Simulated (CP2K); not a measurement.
# 1,3,4-oxadiazole: bond lengths and angles

1,3,4-oxadiazole (C₂H₂N₂O), its geometry optimised with PBE in CP2K. Hydrogen atoms carry no label.

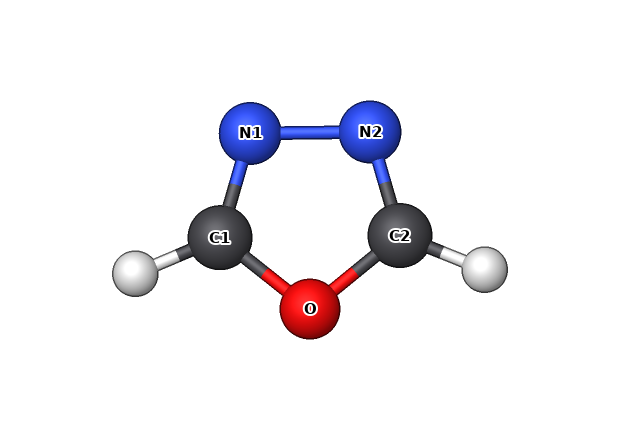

All atoms other than hydrogen lie in one plane, to within 0.01 Å. Among the bonds without hydrogen the shortest is a C–N bond with 1.296 Å, the longest an N–N bond with 1.411 Å.

| bond | length (Å) |
| --- | --- |
| C1–N1 | 1.296 |
| C1–O | 1.371 |
| N1–N2 | 1.411 |
| N2–C2 | 1.297 |
| C2–O | 1.372 |

| angle | degrees |
| --- | --- |
| N1–C1–O | 113.4 |
| C1–N1–N2 | 106.0 |
| N1–N2–C2 | 105.8 |
| N2–C2–O | 113.5 |
| C1–O–C2 | 101.3 |

Measured cost: 2.6 min on 2 threads of Arm Neoverse V2, shared host (CP2K, relaxation, PBE, C2H2N2O, 7 atoms, basis TZV2P-MOLOPT).
